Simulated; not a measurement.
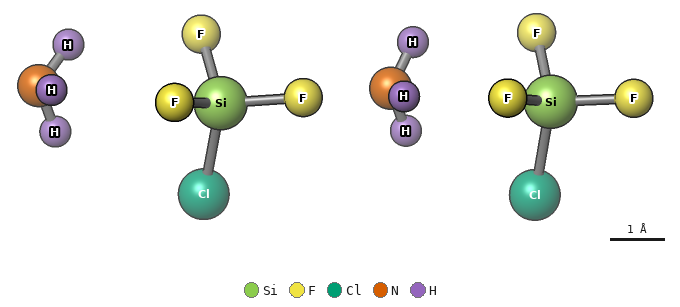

Two geometries of SiNH₃ClF₃, drawn at one scale. One is the start of a relaxation, the other its converged end. Style: ball-and-stick. Shown at a tilt.

The calculation used RKS PBE0-D4/def2-SVP. Settings: no spin polarisation; force threshold 0.03 eV/Å; at most 50 steps.

> Which of the two is the end point?

The left one is the relaxed one. The run was meant to prepare an end point of a later path (reaction) calculation, from a guessed geometry; whether the relaxed structure still is that end point isn't judged here. Over 7 geometry steps the energy falls by 1.85 kcal/mol. The largest force component goes from 0.64 to 0.021 eV/Å. The largest move after the best rigid fit is that of an H atom, 0.27 Å. By element the largest moves are H 0.27 Å, N 0.23 Å, Si 0.19 Å, F 0.18 Å, Cl 0.17 Å. Some distances before and after: H–N 1.032 → 1.018 Å, Cl–Si 2.017 → 2.012 Å. Among the angles between lasting bonds that change: H–N–H 110.9° → 107.3°, F–Si–F 111.8° → 109.3°, Cl–Si–F 107.4° → 109.7°.

Time and hardware: the PBE0-D4/def2-SVP relaxation behind this (9 atoms in its input) took 32 s on 2 threads of Intel Xeon Platinum 8259CL (Skylake/Cascade Lake), with a peak memory of 0.26 GiB. The host was shared, so the time is rough. The program was a development build.
